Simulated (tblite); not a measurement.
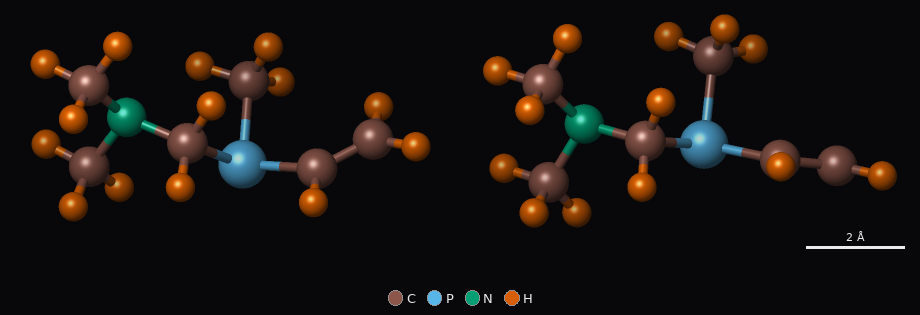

Two geometries of C$_{6}$H$_{14}$NP, drawn at one scale. One is the start of a relaxation, the other its converged end. A ball-and-stick model, seen from a free direction.

These are results of tblite 0.8.0, GFN2-xTB geometry optimisation, gas phase, not measurements. 

Which one is relaxed?

Answer. The left one is the relaxed one. The largest move after the best rigid fit is that of an H atom, 1.29 Å. Largest moves by element: H 1.29 Å, C 0.69 Å, P 0.41 Å, N 0.20 Å. Near-neighbour distances that change, for instance: C–N 1.473 → 1.444 Å, C–C 1.350 → 1.323 Å, C–P 1.849 → 1.874 Å, C–P 1.831 → 1.818 Å. Among the angles between lasting bonds that change: P–C–H 121.7° → 113.4°, P–C–N 101.4° → 109.5°, C–C–P 119.8° → 126.2°. Groups turn about C–P by about 50°. After 171 geometry steps the energy has fallen by 5.28 kcal/mol.

Cost: the GFN2-xTB geometry optimisation behind this (22 atoms in its input) needed 1 s of wall time on one thread of Intel Xeon 6975P-C, with a peak memory of 0.18 GiB. The host was shared with other jobs, which can slow a run.
